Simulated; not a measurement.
# Simulated STM of Pt(100)-(2x1)-Tl surface alloy, part 3 of 3

Aim: Tersoff-Hamann images and vacuum spectra of Pt(100)-(2x1)-Tl surface alloy.

Plane-wave DFT, PBE-D3(BJ), built-in PAW (the session's first sound run).

So far, work function, upper face (eV): step 2 (relaxing the slab) 4.37; step 3 (band densities for the images) 4.35.

### 5. A changed input

Level of this step: plane-wave DFT, PBE-D3(BJ), built-in PAW; Tersoff-Hamann images.

Another changed input: it repeats the earlier run that gave the images with crystal.symmetry to detect: false, scf.occupations.width from 0.05 removed and scf.occupations.method from fermi_dirac to tetrahedron_uncorrected; its output block differs too.

Input file input.yaml:

```yaml
crystal:
  lattice:
    - [5.5437171645, 0.0, 0.0]
    - [0.0, 2.7718585823, 0.0]
    - [0.0, 0.0, 23.324]
  atoms:
    - { symbol: Pt, position: [0.25, 0.5, 0.3644314869] }
    - { symbol: Pt, position: [0.75, 0.5, 0.3644314869] }
    - { symbol: Pt, position: [0.0, 0.0, 0.4484651003] }
    - { symbol: Pt, position: [0.5, 0.0, 0.4484651003] }
    - { symbol: Pt, position: [0.2570628645, 0.5, 0.5335104443] }
    - { symbol: Pt, position: [0.7429371355, 0.5, 0.5335104443] }
    - { symbol: Pt, position: [0.0, 0.0, 0.6146779252] }
    - { symbol: Tl, position: [0.5, 0.0, 0.6446344649] }
  symmetry: { detect: false }
kpoints:
  mp_grid: { grid: [12, 22, 1] }
hamiltonian:
  xc: pbe
  dispersion: d3bj
scf:
  occupations: { method: tetrahedron_uncorrected }
  convergence: { dr2_threshold: 1.0e-09 }
  n_extra_bands: 18
efield:
  axis: 3
  dipole_correction: true
  ramp_position: 0.97
  ramp_width: 0.06
output:
  band_densities: [{ e_range: [-0.4, 0] }, { e_range: [0, 0.4] }]
  write_potential: true
  write_density: true
  volumetric_format: npy
```

On the command line:

```
> dft run input.yaml --threads 4 --pin off --max-ram 6144MiB --backend cpu --events-out ev --progress --plain --runs-dir out
```

Numbers of over 12 decimals in the logs are rounded to 6 here.

What it wrote:

```text
[...]
Crystal: 8 atoms, lattice volume = 358.406 Å³
Basis set: ecut = 420 eV, 7047 PW (Γ)
Bands: 88, of which v1, the nominal top of the filled ones, is band 70 counted from 1 (69 counted from 0)
Symmetry: 1 space group operations
k-points: 134 of 264 (time reversal used)
[...]
SCF iter   1: F=—  HF=-99106.893488 eV  |F-HF|=—  |Δ(HF+E_count)|=         —  Δρ=1.08e-2  dr2=4.73e0  ethr=1.77e-3  p=0.088 e·Å  D=4.45e-2 V/Å  ΔV_dip=-1.04 eV  dr2_dipole=1.48e0  V_vac-E_F(+/−)=4.12/5.16 eV  ⟨swp⟩=8.4  Hψ=51309  notcnv=0  defer=690
[...]
SCF iter  23: F=-99106.805411 eV  HF=-99106.805411 eV  |F-HF|=3.49e-10  |Δ(HF+E_count)|=  1.46e-11  Δρ=1.56e-7  dr2=1.58e-10  ethr=1.00e-12  p=0.112 e·Å  D=5.67e-2 V/Å  ΔV_dip=-1.32 eV  dr2_dipole=8.55e-13  V_vac-E_F(+/−)=4.34/5.66 eV  ⟨swp⟩=1.2  Hψ=22927  notcnv=0
SCF 1 converged in 23 iterations: F = -99106.805411 eV  dr2 = 1.58e-10
[...]
SCF converged after 23 iterations
Stability not checked: this state was not tested for a lower state beside it, because the mixer in use, unlike msr1, does not test its closes by its own steps (another_mixer; see scf.mixing.algorithm and scf.lower_state_search)
an eigenvalue changed by more than its tolerance at an iteration that met the thresholds in force, so the SCF went on 2 times: the last check found none over its tolerance
Free energy (F): -99106.805411 eV
[...]
Internal energy: -99106.805395 eV  (E = F + TS)
E sigma→0 (E₀):  -99106.805411 eV
Entropy (-TS):   -0.000017 eV (-0.002 meV/atom)
Fermi energy:    4.495574 eV
Dipole field:    D = 0.056710 V/Å  (p = 0.112325 e·Å, saw-weighted, corrected)
Work function:   Φ+ = 4.3380 eV   Φ− = 5.6607 eV
[...]
--- Band table (eV; the first three rows and the last of 134) ---
  k-point 0: bands = [... 66 lower, 4.1184, 4.2236, 4.5036, 4.5234, 4.5855, 4.6770, 4.7151, 5.0598, ... 14 higher]
  k-point 1: bands = [... 66 lower, 4.0272, 4.0638, 4.3713, 4.5107, 4.5420, 4.5974, 4.9775, 5.2055, ... 14 higher]
  k-point 2: bands = [... 66 lower, 3.7824, 3.9335, 4.3252, 4.4128, 4.4451, 4.6714, 5.3403, 5.4702, ... 14 higher]
  k-point 133: bands = [... 66 lower, 4.6074, 4.6421, 4.6480, 4.9139, 6.8765, 7.1260, 7.2776, 7.4182, ... 14 higher]
--- Band densities, each state counted as filled ---
  window                                       electrons  max residual (eV)  cut levels
  e_range: [-0.4, 0]                            4.674242             3.0e-6           0
  e_range: [0, 0.4]                             3.613636             1.9e-6           0
```

Wall time 3.8 min (4 threads of Arm Neoverse V1, shared host); peak memory 4 GiB; 15 min of CPU time.

This step gave:

```yaml
work_function_upper_face: 4.338 eV
work_function_lower_face: 5.661 eV
dipole_along_the_normal: 0.1123 e·Å
decay_constant_at_minus_0p4_v: 1.179 Å⁻¹
step_between_the_vacuum_levels: -1.323 eV
```

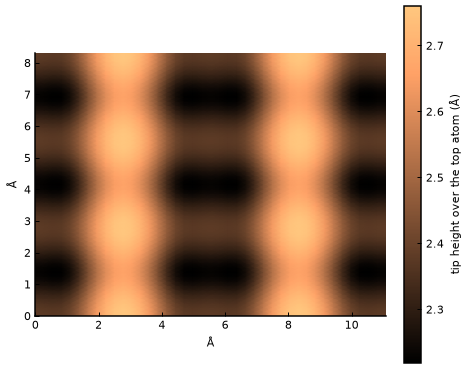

Tip height over the top atom over a1 and a2. Constant current at the density 1.778e-04 e/Å^3, sample bias -0.4 V. The cell is repeated, with its origin at the lower left corner.

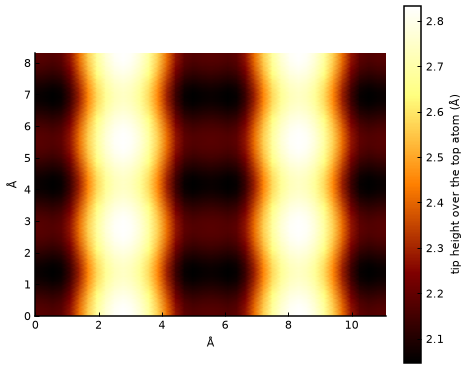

Tip height over the top atom over a1 and a2. Constant current at the density 1.990e-04 e/Å^3, sample bias +0.4 V. The cell is repeated, with its origin at the lower left corner.

| quantity | this run | earlier run | difference |
| --- | --- | --- | --- |
| work function, upper face (eV) | 4.338 | 4.348 | -0.010 |
| work function, lower face (eV) | 5.661 | 5.669 | -0.0082 |
| dipole along the normal (e·Å) | 0.1123 | 0.1122 | 1.6e-4 |
| decay constant at -0.4 V (Å⁻¹) | 1.179 | 1.184 | -0.0049 |
| corrugation at -0.4 V, setpoint from 2.5 Å (Å) | 0.5439 | 0.5376 | 0.0063 |
| decay constant at +0.4 V (Å⁻¹) | 1.135 | 1.135 | -1.2e-4 |
| corrugation at +0.4 V, setpoint from 2.5 Å (Å) | 0.7886 | 0.7884 | 2.1e-4 |

What moves beyond 0.01 in its unit (for the dipole 0.5 % and 5e-5 e·Å, for corrugations under 0.1 Å a tenth of their size): work function, upper face (-0.0101 eV).

### 6. What came out

* work function: 4.35 eV
* filled states, sample bias -0.05 V, setpoint the mean density at 2.5 Å: corrugation 0.35 Å, highest over Tl
* filled states, sample bias -0.05 V, setpoint the mean density at 4 Å: corrugation 0.13 Å, highest over Tl
* filled states, sample bias -0.4 V, setpoint the mean density at 2.5 Å: corrugation 0.54 Å, highest over Tl
* filled states, sample bias -0.4 V, setpoint the mean density at 4 Å: corrugation 0.30 Å, highest over Tl
* filled states, sample bias -1.2 V, setpoint the mean density at 2.5 Å: corrugation 0.42 Å, highest over Tl
* filled states, sample bias -1.2 V, setpoint the mean density at 4 Å: corrugation 0.22 Å, highest over Tl
* empty states, sample bias +0.05 V, setpoint the mean density at 2.5 Å: corrugation 0.46 Å, highest over Tl
* empty states, sample bias +0.05 V, setpoint the mean density at 4 Å: corrugation 0.22 Å, highest over Tl
* empty states, sample bias +0.4 V, setpoint the mean density at 2.5 Å: corrugation 0.79 Å, highest over Tl
* empty states, sample bias +0.4 V, setpoint the mean density at 4 Å: corrugation 0.48 Å, highest over Tl
* empty states, sample bias +1.2 V, setpoint the mean density at 2.5 Å: corrugation 0.72 Å, highest over Tl
* empty states, sample bias +1.2 V, setpoint the mean density at 4 Å: corrugation 0.44 Å, highest over Tl

In words: The bright spots lie over Tl in the filled states and over Tl in the empty states, with corrugations from 0.13 to 0.79 Å. Between 3 and 5 Å the density falls as exp(−2κz) with κ from 1.05 to 1.22 Å⁻¹, so the current drops by a factor of 8.2 to 11 per ångström. Windows of 0.1 eV or less hold few states of the mesh, so their images are sensitive to sampling. The Tersoff-Hamann model takes an s-wave tip and leaves out forces between tip and sample. Images nearer than 3 Å are at the edge of what it can describe. The in-plane cell was held at the value typed in, not relaxed. Spin-orbit coupling is left out, which matters for the bands of elements this heavy.

[Logs are printed without paths, hosts, clocks, repeated set-up lines and the standing remarks that a program may print on its own settings, such as how far it seeks lower states.]

[Hosts, paths, dates, database ids (printed as entryN), source tags and the programs' standing remarks are cut or masked in the printed files.]
